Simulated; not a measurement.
# Sc3SbP2: from a guess to a relaxed structure

Aim: relax a trial structure of Sc3SbP2 and see where it ends.

Computed with an electronic-structure code (DFT PBE, scalar-relativistic, plane waves, PAW, unless a step's input says otherwise).

### 1 The starting structure

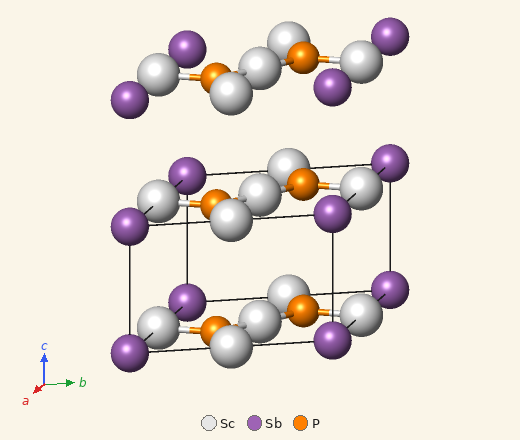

Start, viewed slightly off an axis; scandium white, antimony purple, phosphorus orange. 1×1×2 cells are drawn. Atoms on the faces are drawn again on the opposite ones.

Structure file:

```cif
data_structure
_symmetry_space_group_name_H-M 'P 1'
_symmetry_Int_Tables_number 1
_cell_length_a 6.3584
_cell_length_b 6.3584
_cell_length_c 3.9787
_cell_angle_alpha 90.000
_cell_angle_beta 90.000
_cell_angle_gamma 120.000
_cell_volume 139.31
loop_
_atom_site_label
_atom_site_type_symbol
_atom_site_fract_x
_atom_site_fract_y
_atom_site_fract_z
_atom_site_occupancy
Sc1 Sc 0.50000 0.00000 0.00000 1
Sc2 Sc 0.00000 0.50000 0.00000 1
Sc3 Sc 0.50000 0.50000 0.00000 1
Sb1 Sb 0.00000 0.00000 0.00000 1
P1 P 0.33333 0.66667 0.00000 1
P2 P 0.66667 0.33333 0.00000 1
```

Recipe of the guess: random cell by space group and Wyckoff sites (P6/mmm, No. 191). The dimensions are guesses.

### 2 Probe: one point on a coarse mesh

input.yaml reads:

```yaml
crystal:
  lattice:
    - [6.35844294, 0.0, 0.0]
    - [-3.17922147, 5.50657311, 0.0]
    - [0.0, 0.0, 3.97871941]
  atoms:
    - { symbol: Sc, position: [0.5, 0.0, 0.0] }
    - { symbol: Sc, position: [0.0, 0.5, 0.0] }
    - { symbol: Sc, position: [0.5, 0.5, 0.0] }
    - { symbol: Sb, position: [0.0, 0.0, 0.0] }
    - { symbol: P, position: [0.33333333, 0.66666667, 0.0] }
    - { symbol: P, position: [0.66666667, 0.33333333, 0.0] }
basis:
  ecutwfc: 420
kpoints:
  mp_grid: { grid: [3, 3, 4] }
hamiltonian:
  xc: pbe
scf:
  occupations: { method: gaussian, width: 0.1 }
  lower_state_search: "off"
output:
  forces: true
  stress: true
  eigenvalues: true
```

Launch:

```
$ dft run input.yaml --threads 1 --pin off --max-ram 2560MiB --backend cpu --events-out ev --progress --plain --runs-dir out
```

The log of the run, shortened:

```text
[...]
SCF converged after 10 iterations
Free energy (F): -14385.018759 eV
[...]
E sigma→0 (E₀):  -14385.011010 eV
Entropy (-TS):   -0.015497 eV (-2.583 meV/atom)
Fermi energy:    8.690894 eV
[...]
--- Forces (eV/Å), atoms counted from 1 ---
  atom   1  Sc     0.00000000     0.00000000     0.00000000
  atom   2  Sc     0.00000000     0.00000000     0.00000000
  atom   3  Sc    -0.00000000    -0.00000000     0.00000000
  atom   4  Sb     0.00000000     0.00000000     0.00000000
  atom   5  P      0.00000000    -0.00000000     0.00000000
  atom   6  P      0.00000000     0.00000000     0.00000000
[...]
--- Stress (GPa, compression-positive) ---
       86.050338       0.000000       0.000000
        0.000000      86.050338       0.000000
        0.000000       0.000000      -1.578731
  P = ⅓ Tr σ = 56.8406 GPa (568.406 kbar)
--- Band table (eV; the first three rows and the last of 9) ---
[...]
```

It took 5.2 s on 1 thread of Intel Xeon at 2.70GHz, shared host; peak memory 0.42 GiB.

The probe gives pressure 56.8 GPa, largest force 0.00 eV/Å, gap on this mesh none (metal). A cheap, loose relaxation comes first.

(Continued in part 2 of 4.)
